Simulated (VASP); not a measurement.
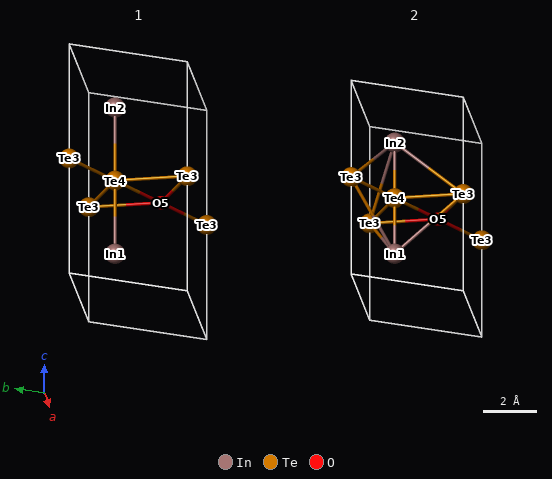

Two geometries of a crystal of In2Te2O (a generated structure, set up in P-6m2), drawn at one scale. One is the start of a relaxation, the other its converged end. A ball-and-stick model of the cell of the calculation, seen from a free direction.

Computed with VASP 6.6.1, Kohn-Sham DFT of a periodic cell, PBE, VASP PAW PBE potentials, recommended. Set-up: plane-wave cutoff 520 eV; k-point mesh 4 × 4 × 2; occupations gaussian; smearing width 0.15 eV; no spin polarisation.

Which of the two is the end point?

Structure 1 is the relaxed one. The run lets cell and atoms move. The energy falls by 993 meV per atom in 4 geometry steps. Largest force component: 8.8 eV/Å at the start, 0.0097 eV/Å at the end. The pressure goes from 23.32 to 0.11 GPa. The largest moves relative to the cell, 0.31 Å, are those of In1 and In2. In2 goes along +c. O and Te stay in place. Cell: a = b 4.582 → 4.825 Å (+5.3 %), c 8.011 → 9.480 Å (+18.3 %). Volume +31.2 %. Some distances before and after: In1–Te4 2.298 → 3.026 Å, In1–Te3 3.504 → 4.113 Å, Te3–O5 2.646 → 2.785 Å, Te3–Te4 2.646 → 2.785 Å. The space group stays P-6m2 (No. 187). The volume changes by over a tenth within one run on a fixed set of plane waves, so the end point should be relaxed again from the new cell. It ran on 1 thread of Intel(R) Xeon(R) Platinum 8488C (Sapphire Rapids), with other jobs on the host.

Limits of the set-up: layers or molecules are held without a dispersion correction, so their spacing is unreliable.

Cost: the PBE cell relaxation behind this (5 atoms in its input) took 2 min (wall time) on one MPI rank of Intel Xeon Platinum 8488C (Sapphire Rapids). Launch command: `mpirun -np 1 vasp_std > vasp.out`. The machine was shared with other jobs.
